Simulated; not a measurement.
## ZrHClOF2: molecular dynamics (part 1 of 2)

The run: molecular dynamics of ZrHClOF2. Method and program: RKS PBE-D4/def2-SVP.

It belongs to a series of runs on one base structure; here: dynamics from the start. Figures and captions count atoms from 1; the log counts them from 0 in places.

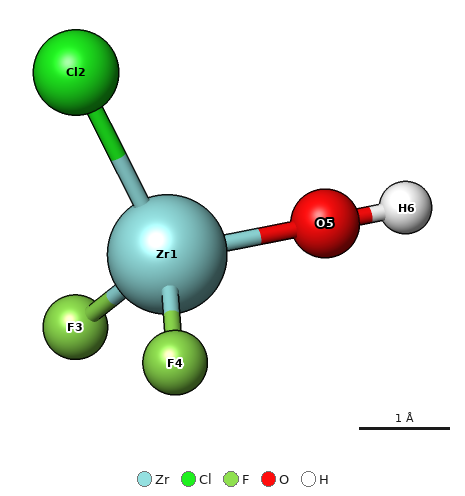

*The structure as given in the input (ball-and-stick view, seen at a tilt; atoms are numbered from 1 in the order of the input). Sticks mark near contacts.*

Bond lengths as drawn: Cl–Zr 2.37 Å, F–Zr 1.91 Å, H–O 0.97 Å and O–Zr 1.90 Å.

### Input
```yaml
crystal:
  periodic: [false, false, false]
  atoms:
    - { symbol: Zr, position_ang: [-0.006225, 0.017856, 0.131569] }
    - { symbol: Cl, position_ang: [0.170398, 0.260241, 2.480662] }
    - { symbol: F, position_ang: [1.736872, -0.092757, -0.645279] }
    - { symbol: F, position_ang: [-0.917428, 1.524775, -0.611943] }
    - { symbol: O, position_ang: [-0.978132, -1.567497, -0.276854] }
    - { symbol: H, position_ang: [-1.475585, -2.370818, -0.482956] }
basis:
  gaussian: { orbitals: def2-SVP }
hamiltonian:
  xc: pbe
  dispersion: d4
md:
  timestep: 0.5
  n_steps: 31
  ensemble: nvt_langevin
  temperature: 2000.0
  initial_velocities: maxwell_boltzmann
  seed: 733000
  friction: 0.005
```

Run on 1 thread of Arm Neoverse V1, 24 GiB of memory available, shared host.

Launch command:
```bash
dft run input.yaml --threads 1 --pin off --max-ram 2048MiB --backend cpu --events-out ev --progress --plain --runs-dir out
```

### What the program printed
```
Engine: dft, aarch64-unknown-linux-gnu
Functional definition: PBE
  parameter kappa = 0.804
  parameter beta = 0.06672455060314922
  exchange = pbe_x(kappa = kappa, mu = beta*pi^2/3)
  correlation = pbe_c(beta = beta)
970 factors; their error is unknown
mean field evaluation 1: about -21277.6411 eV, gradient 7.6e1 eV
mean field evaluation 2: about -21143.4889 eV, gradient 2.6e2 eV
mean field evaluation 4: about -21286.4596 eV, gradient 2.0e1 eV
mean field evaluation 8: about -21287.2993 eV, gradient 2.1e-1 eV
mean field evaluation 16: about -21287.2594 eV, gradient 2.6e-4 eV
mean field -21287.25941825 eV, -782.2923545981 hartree, gradient 5.9e-5 eV, S^2 0.000000; 0 other end points of the search recorded, 0 dependent functions left out
the calculation of the forces begins
reference -21287.25949518 eV, -782.2923574253 hartree; 28, 28 occupied and 68, 68 virtual orbitals, 970 factors
md step     0: t =     0.00 fs  T =  1666.7 K  F+E_penalty+E_count = -21287.39073410 eV  E_kin = 1.292600 eV  (27 SCF iters)
these checks for a lower state are left out or cut short: starts, cluster_reference, orbital_swaps, neighbouring_geometries, increment
970 factors; their error is unknown
mean field -21287.25585808 eV, -782.2922237642 hartree, gradient 2.0e-5 eV, S^2 0.000000; 0 other end points of the search recorded, 0 dependent functions left out
the calculation of the forces begins
reference -21287.25593497 eV, -782.2922265898 hartree; 28, 28 occupied and 68, 68 virtual orbitals, 970 factors
md step     1: t =     0.50 fs  T =  1601.0 K  F+E_penalty+E_count = -21287.38726074 eV  E_kin = 1.241688 eV  (28 SCF iters, 5 dispersion substeps)
[... from here on the SCF iterations and repeated set-up lines of each step are left out, up to the last step ...]
md step     2: t =     1.00 fs  T =  1542.3 K  F+E_penalty+E_count = -21287.37781993 eV  E_kin = 1.196180 eV  (28 SCF iters, 5 dispersion substeps)
md step     3: t =     1.50 fs  T =  1474.6 K  F+E_penalty+E_count = -21287.36369231 eV  E_kin = 1.143645 eV  (28 SCF iters, 5 dispersion substeps)
md step     4: t =     2.00 fs  T =  1420.2 K  F+E_penalty+E_count = -21287.34555618 eV  E_kin = 1.101448 eV  (28 SCF iters, 5 dispersion substeps)
md step     5: t =     2.50 fs  T =  1475.1 K  F+E_penalty+E_count = -21287.32395169 eV  E_kin = 1.144025 eV  (28 SCF iters, 5 dispersion substeps)
md step     6: t =     3.00 fs  T =  1461.3 K  F+E_penalty+E_count = -21287.29979807 eV  E_kin = 1.133334 eV  (29 SCF iters, 5 dispersion substeps)
md step     7: t =     3.50 fs  T =  1485.4 K  F+E_penalty+E_count = -21287.27223024 eV  E_kin = 1.152007 eV  (28 SCF iters, 5 dispersion substeps)
md step     8: t =     4.00 fs  T =  1389.2 K  F+E_penalty+E_count = -21287.24020983 eV  E_kin = 1.077442 eV  (28 SCF iters, 5 dispersion substeps)
md step     9: t =     4.50 fs  T =  1250.5 K  F+E_penalty+E_count = -21287.20429003 eV  E_kin = 0.969869 eV  (28 SCF iters, 5 dispersion substeps)
md step    10: t =     5.00 fs  T =  1117.1 K  F+E_penalty+E_count = -21287.16631319 eV  E_kin = 0.866344 eV  (28 SCF iters, 5 dispersion substeps)
md step    11: t =     5.50 fs  T =  1086.3 K  F+E_penalty+E_count = -21287.12695551 eV  E_kin = 0.842488 eV  (28 SCF iters, 5 dispersion substeps)
md step    12: t =     6.00 fs  T =  1120.4 K  F+E_penalty+E_count = -21287.08504657 eV  E_kin = 0.868930 eV  (28 SCF iters, 5 dispersion substeps)
md step    13: t =     6.50 fs  T =  1027.0 K  F+E_penalty+E_count = -21287.04194857 eV  E_kin = 0.796519 eV  (28 SCF iters, 5 dispersion substeps)
md step    14: t =     7.00 fs  T =   987.7 K  F+E_penalty+E_count = -21286.99944948 eV  E_kin = 0.765986 eV  (28 SCF iters, 5 dispersion substeps)
md step    15: t =     7.50 fs  T =   999.0 K  F+E_penalty+E_count = -21286.95518106 eV  E_kin = 0.774778 eV  (28 SCF iters, 5 dispersion substeps)
md step    16: t =     8.00 fs  T =  1025.7 K  F+E_penalty+E_count = -21286.90878219 eV  E_kin = 0.795501 eV  (28 SCF iters, 5 dispersion substeps)
md step    17: t =     8.50 fs  T =   959.6 K  F+E_penalty+E_count = -21286.86220323 eV  E_kin = 0.744209 eV  (28 SCF iters, 5 dispersion substeps)
md step    18: t =     9.00 fs  T =   877.8 K  F+E_penalty+E_count = -21286.81560393 eV  E_kin = 0.680773 eV  (28 SCF iters, 5 dispersion substeps)
md step    19: t =     9.50 fs  T =   820.6 K  F+E_penalty+E_count = -21286.77149986 eV  E_kin = 0.636421 eV  (29 SCF iters, 5 dispersion substeps)
md step    20: t =    10.00 fs  T =   812.2 K  F+E_penalty+E_count = -21286.73290047 eV  E_kin = 0.629922 eV  (28 SCF iters, 5 dispersion substeps)
md step    21: t =    10.50 fs  T =   759.7 K  F+E_penalty+E_count = -21286.70179594 eV  E_kin = 0.589192 eV  (28 SCF iters, 5 dispersion substeps)
md step    22: t =    11.00 fs  T =   680.4 K  F+E_penalty+E_count = -21286.67823584 eV  E_kin = 0.527679 eV  (28 SCF iters, 5 dispersion substeps)
md step    23: t =    11.50 fs  T =   624.2 K  F+E_penalty+E_count = -21286.65864138 eV  E_kin = 0.484095 eV  (30 SCF iters, 5 dispersion substeps)
md step    24: t =    12.00 fs  T =   648.0 K  F+E_penalty+E_count = -21286.63970279 eV  E_kin = 0.502600 eV  (29 SCF iters, 5 dispersion substeps)
md step    25: t =    12.50 fs  T =   568.4 K  F+E_penalty+E_count = -21286.62042688 eV  E_kin = 0.440830 eV  (28 SCF iters, 5 dispersion substeps)
md step    26: t =    13.00 fs  T =   521.3 K  F+E_penalty+E_count = -21286.60181661 eV  E_kin = 0.404319 eV  (30 SCF iters, 5 dispersion substeps)
md step    27: t =    13.50 fs  T =   518.0 K  F+E_penalty+E_count = -21286.58361168 eV  E_kin = 0.401746 eV  (30 SCF iters, 5 dispersion substeps)
md step    28: t =    14.00 fs  T =   542.6 K  F+E_penalty+E_count = -21286.56888528 eV  E_kin = 0.420838 eV  (29 SCF iters, 5 dispersion substeps)
md step    29: t =    14.50 fs  T =   527.5 K  F+E_penalty+E_count = -21286.56194590 eV  E_kin = 0.409090 eV  (28 SCF iters, 5 dispersion substeps)
md step    30: t =    15.00 fs  T =   524.4 K  F+E_penalty+E_count = -21286.56245523 eV  E_kin = 0.406740 eV  (28 SCF iters, 5 dispersion substeps)
these checks for a lower state are left out or cut short: starts, cluster_reference, orbital_swaps, neighbouring_geometries, increment
970 factors; their error is unknown
mean field -21286.43373319 eV, -782.2620112319 hartree, gradient 2.0e-5 eV, S^2 0.000000; 0 other end points of the search recorded, 0 dependent functions left out
the calculation of the forces begins
reference -21286.43381063 eV, -782.2620140776 hartree; 28, 28 occupied and 68, 68 virtual orbitals, 970 factors
970 factors; their error is unknown
mean field evaluation 256: about -21286.4337 eV, gradient 2.0e-5 eV
mean field -21286.43373319 eV, -782.2620112319 hartree, gradient 2.0e-5 eV, S^2 0.000000; 1 other end points of the search recorded, 0 dependent functions left out
the calculation of the forces begins
reference -21286.43381063 eV, -782.2620140776 hartree; 28, 28 occupied and 68, 68 virtual orbitals, 970 factors
md step    31: t =    15.50 fs  T =   585.8 K  F+E_penalty+E_count = -21286.56691371 eV  E_kin = 0.454324 eV  (29 SCF iters, 5 dispersion substeps)
```

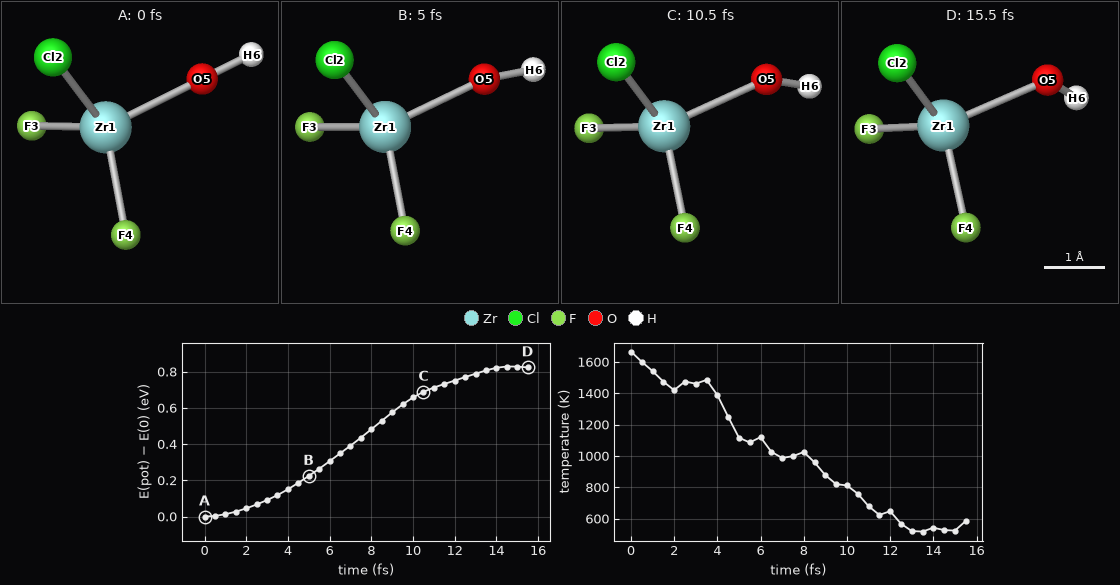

*Frames of the molecular dynamics (ball-and-stick, seen at a tilt) above the curves, on which the letters mark them.*

The trajectory kept here has 32 frames over 15.5 fs. The temperature starts at 1667 K, ranges from 518 to 1667 K and averages 687 K over the second half. The potential energy ends 0.824 eV above its first value. After an unweighted best fit of the last frame on the first, the root-mean-square displacement is 0.30 Å, and H6 has moved furthest (0.52 Å).

```
Total energy: -21286.56699115 eV, -782.2669083713 hartree
Atom 0 at    -0.005230     0.029791     0.218289 Å, force     2.259300    -4.118034    -4.664018 eV/Å
Atom 1 at     0.103189     0.283476     2.362148 Å, force     0.201274     0.521920     4.454051 eV/Å
Atom 2 at     1.784902    -0.050927    -0.710439 Å, force    -1.648193     0.121045     0.968708 eV/Å
Atom 3 at    -0.921744     1.398069    -0.541448 Å, force    -1.524438     2.468725    -1.185364 eV/Å
Atom 4 at    -1.060933    -1.608381    -0.272290 Å, force     0.783317     1.059206     0.284258 eV/Å
Atom 5 at    -1.178254    -1.926645    -1.187950 Å, force    -0.071261    -0.052862     0.142366 eV/Å
Dipole moment:    -0.177609    -0.092621    -0.079892 e Å
```

### Trajectory as extended XYZ (Å, eV, eV/Å), 32 frames, from step=0 to step=31
```
6
Properties=species:S:1:pos:R:3:forces:R:3 step=0 time_fs=0.0 energy=-21287.39073 temperature=1666.7
Zr   -0.0062    0.0179    0.1316    0.0057   0.0096   0.0036
Cl    0.1704    0.2602    2.4807    0.0040   0.0061   0.0090
F     1.7369   -0.0928   -0.6453    0.0009  -0.0004  -0.0003
F    -0.9174    1.5248   -0.6119   -0.0004   0.0015  -0.0003
O    -0.9781   -1.5675   -0.2769   -0.0110  -0.0164  -0.0122
H    -1.4756   -2.3708   -0.4830    0.0009  -0.0004   0.0002
6
Properties=species:S:1:pos:R:3:forces:R:3 step=1 time_fs=0.5 energy=-21287.38726 temperature=1601.0
Zr   -0.0070    0.0190    0.1345    0.2192  -0.2740  -0.1560
Cl    0.1695    0.2610    2.4738    0.0117   0.0240   0.1512
F     1.7414   -0.0917   -0.6488   -0.1557   0.0159   0.0743
F    -0.9149    1.5176   -0.6079   -0.1043   0.1781  -0.0787
O    -0.9804   -1.5686   -0.2769   -0.1252  -0.1844  -0.0727
H    -1.4836   -2.3658   -0.5172    0.1542   0.2404   0.0819
6
Properties=species:S:1:pos:R:3:forces:R:3 step=2 time_fs=1.0 energy=-21287.37782 temperature=1542.3
Zr   -0.0076    0.0199    0.1375    0.4248  -0.5464  -0.3201
Cl    0.1686    0.2617    2.4671    0.0200   0.0415   0.2966
F     1.7458   -0.0907   -0.6527   -0.3059   0.0314   0.1475
F    -0.9127    1.5107   -0.6038   -0.2052   0.3494  -0.1550
O    -0.9829   -1.5695   -0.2775   -0.2083  -0.2994  -0.1327
H    -1.4893   -2.3596   -0.5510    0.2745   0.4235   0.1637
6
Properties=species:S:1:pos:R:3:forces:R:3 step=3 time_fs=1.5 energy=-21287.36369 temperature=1474.6
Zr   -0.0082    0.0209    0.1404    0.6167  -0.8237  -0.4845
Cl    0.1672    0.2623    2.4605    0.0288   0.0594   0.4456
F     1.7500   -0.0895   -0.6565   -0.4448   0.0459   0.2165
F    -0.9105    1.5041   -0.5998   -0.3072   0.5225  -0.2327
O    -0.9854   -1.5706   -0.2784   -0.2482  -0.3454  -0.1793
H    -1.4932   -2.3525   -0.5832    0.3547   0.5413   0.2344
6
Properties=species:S:1:pos:R:3:forces:R:3 step=4 time_fs=2.0 energy=-21287.34556 temperature=1420.2
Zr   -0.0088    0.0220    0.1432    0.7950  -1.1114  -0.6446
Cl    0.1656    0.2630    2.4540    0.0378   0.0779   0.5977
F     1.7541   -0.0880   -0.6598   -0.5709   0.0592   0.2798
F    -0.9083    1.4974   -0.5959   -0.4129   0.7014  -0.3140
O    -0.9882   -1.5722   -0.2792   -0.2494  -0.3349  -0.2101
H    -1.4945   -2.3455   -0.6134    0.4005   0.6078   0.2912
6
Properties=species:S:1:pos:R:3:forces:R:3 step=5 time_fs=2.5 energy=-21287.32395 temperature=1475.1
Zr   -0.0094    0.0228    0.1461    0.9635  -1.4059  -0.8080
Cl    0.1638    0.2637    2.4475    0.0470   0.0970   0.7554
F     1.7582   -0.0862   -0.6627   -0.6896   0.0712   0.3403
F    -0.9061    1.4907   -0.5923   -0.5204   0.8826  -0.3970
O    -0.9913   -1.5743   -0.2800   -0.2064  -0.2589  -0.2153
H    -1.4938   -2.3375   -0.6430    0.4059   0.6139   0.3246
6
Properties=species:S:1:pos:R:3:forces:R:3 step=6 time_fs=3.0 energy=-21287.29980 temperature=1461.3
Zr   -0.0099    0.0235    0.1491    1.1313  -1.6914  -0.9770
Cl    0.1617    0.2643    2.4410    0.0565   0.1167   0.9192
F     1.7623   -0.0842   -0.6657   -0.8064   0.0819   0.4006
F    -0.9037    1.4840   -0.5890   -0.6267   1.0607  -0.4793
O    -0.9944   -1.5766   -0.2808   -0.1048  -0.0964  -0.1762
H    -1.4907   -2.3269   -0.6725    0.3502   0.5284   0.3127
6
Properties=species:S:1:pos:R:3:forces:R:3 step=7 time_fs=3.5 energy=-21287.27223 temperature=1485.4
Zr   -0.0104    0.0239    0.1522    1.2977  -1.9737  -1.1461
Cl    0.1595    0.2648    2.4349    0.0661   0.1366   1.0870
F     1.7664   -0.0821   -0.6687   -0.9189   0.0916   0.4594
F    -0.9013    1.4775   -0.5853   -0.7344   1.2398  -0.5631
O    -0.9976   -1.5792   -0.2811    0.0463   0.1389  -0.0880
H    -1.4854   -2.3142   -0.7011    0.2431   0.3668   0.2509
6
Properties=species:S:1:pos:R:3:forces:R:3 step=8 time_fs=4.0 energy=-21287.24021 temperature=1389.2
Zr   -0.0108    0.0243    0.1556    1.4535  -2.2556  -1.3173
Cl    0.1573    0.2649    2.4290    0.0762   0.1571   1.2603
F     1.7702   -0.0802   -0.6715   -1.0217   0.1006   0.5144
F    -0.8989    1.4713   -0.5811   -0.8417   1.4181  -0.6471
O    -1.0007   -1.5821   -0.2814    0.2283   0.4189   0.0443
H    -1.4786   -2.3007   -0.7280    0.1054   0.1610   0.1454
```

Run time: the PBE-D4/def2-SVP dynamics run behind this (6 atoms in its input) took 2 min on one thread of Arm Neoverse V1. The machine was shared, and the program was a development build.
